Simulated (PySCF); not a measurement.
**Excited-state calculation of BrCl**

- system: BrCl (Bromine monochloride)
- method: TDDFT PBE0/def2-SVPD, vertical, gas phase, core orbitals frozen in the response (PySCF 2.14.0)

The geometry comes from this level: PBE0-D3(BJ)/def2-SVP.

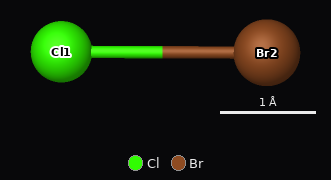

Fig. 1: The structure (ball-and-stick view, seen on its broad side; atoms are numbered from 1 in the order of the input). Bond lengths as drawn: Br–Cl 2.16 Å.

The input
```
{"job": {"kind": "uv", "xc": "PBE0", "basis": "def2-SVPD", "ip": true}, "charge": 0, "multiplicity": 1}
Cl     1.082196     0.000000    -0.000000
Br    -1.082196    -0.000000     0.000000
```

The first line tells a small driver script what to run in PySCF; the rest is the geometry in Å.

Hardware: 1 CPU thread, shared host.

The program's output
```
coarse grid: 13648 points
cycle   1  E = -3033.4240306041  dE = -9.664e-01  |g| = 1.848e-01  |ddm| = 1.663e+00
cycle   2  E = -3033.4224415847  dE =  1.589e-03  |g| = 1.957e-01  |ddm| = 3.358e-01
cycle   3  E = -3033.4301153272  dE = -7.674e-03  |g| = 3.310e-02  |ddm| = 2.273e-01
cycle   4  E = -3033.4304258989  dE = -3.106e-04  |g| = 1.166e-02  |ddm| = 5.200e-02
cycle   5  E = -3033.4304685740  dE = -4.268e-05  |g| = 9.708e-04  |ddm| = 1.331e-02
cycle   6  E = -3033.4304688272  dE = -2.532e-07  |g| = 1.748e-04  |ddm| = 1.146e-03
final grid: 24824 points
cycle   7  E = -3033.4304423458  dE = -5.275e-11  |g| = 1.648e-04  |ddm| = 3.510e-04
cycle   8  E = -3033.4304423397  dE =  6.073e-09  |g| = 2.162e-04  |ddm| = 4.396e-04
cycle   9  E = -3033.4304423541  dE = -1.437e-08  |g| = 3.184e-05  |ddm| = 2.677e-04
cycle  10  E = -3033.4304423543  dE = -2.115e-10  |g| = 2.886e-06  |ddm| = 3.059e-05
```

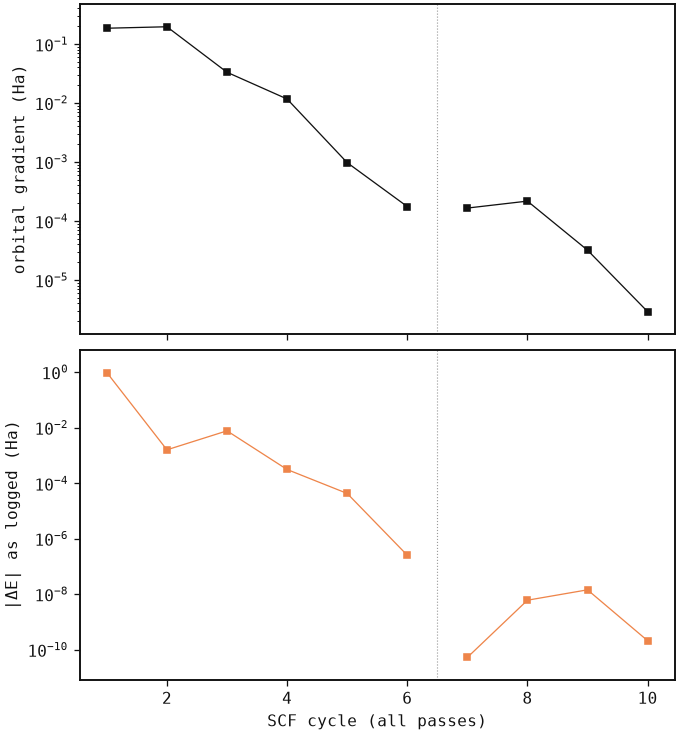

Fig. 2: Convergence of the self-consistent field: orbital gradient and size of the energy change against the SCF cycle. The dotted line marks the change from a coarse to the final integration grid. The first 6 cycles use a coarse grid, the final grid takes over at cycle 7, and the field converges after 10 cycles in all.

```
converged SCF energy = -3033.4304423543

Static polarisability (au): isotropic 37.374, principal 30.569 30.569 50.982

Singlet excitations
state   eV       nm        f      main configurations
  1   2.9646    418.2   0.00083   H->L 1.00
  2   2.9646    418.2   0.00083   H-1->L 1.00
  3   5.4087    229.2   0.00017   H-2->L 1.00
  4   5.4087    229.2   0.00017   H-3->L 1.00
  5   8.0385    154.2   0.01915   H-1->L+1 0.98
  6   8.0385    154.2   0.01915   H->L+1 0.98
  7   8.7429    141.8   0.52467   H-4->L 0.71
  8   8.7820    141.2   0.04225   H-1->L+2 0.98
  9   8.7820    141.2   0.04225   H->L+2 0.98
 10   9.1735    135.2   0.00000   H->L+3 0.47, H-1->L+4 0.47

Triplet excitations (Tamm-Dancoff, eV): 2.1597 2.1597 4.6123 4.6123
Vertical ionisation energy (delta-SCF) = 11.1693 eV
Vertical electron affinity (delta-SCF) = 1.5644 eV
```

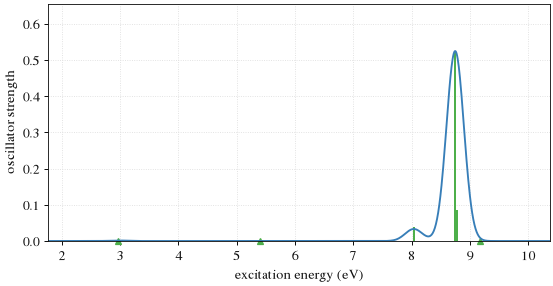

Fig. 3: Computed excitations as sticks (degenerate states added up, dark ones marked on the axis), with a Gaussian envelope of 0.35 eV full width at half maximum, scaled to the tallest. Of the 10 states the lowest lies at 2.96 eV (f = 0.001); the strongest line is at 8.74 eV, or 142 nm (f = 0.525).

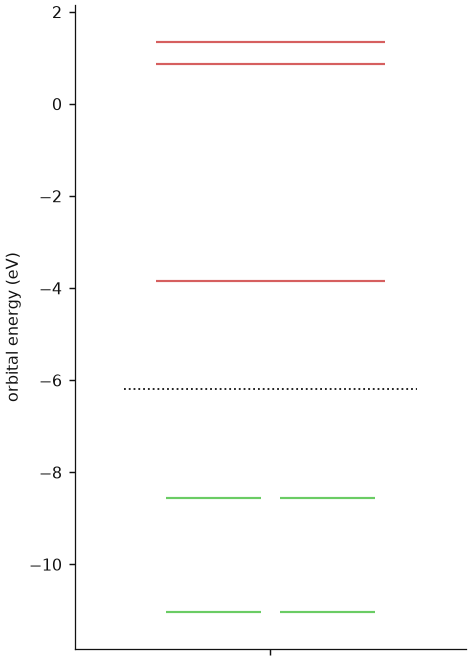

Fig. 4: Orbital energies near the frontier; the dotted line parts filled from empty levels, and levels within 0.02 eV of each other stand side by side. Highest filled −8.55 eV, lowest empty −3.84 eV, 4.71 eV apart.

Key numbers

- outcome: converged
- total energy: −3033.430442 hartree
- HOMO: −8.55 eV
- LUMO: −3.84 eV
- dipole moment: 0.53 D
- mean polarisability: 37.37 a.u.
- vertical ionisation energy: 11.17 eV
- vertical electron affinity: 1.56 eV
- lowest singlet excitation: 2.96 eV
- wall time: 2.1 s
- peak memory: 0.3 GiB

Notes

Spin–orbit coupling is left out, which matters for the heavy atoms.
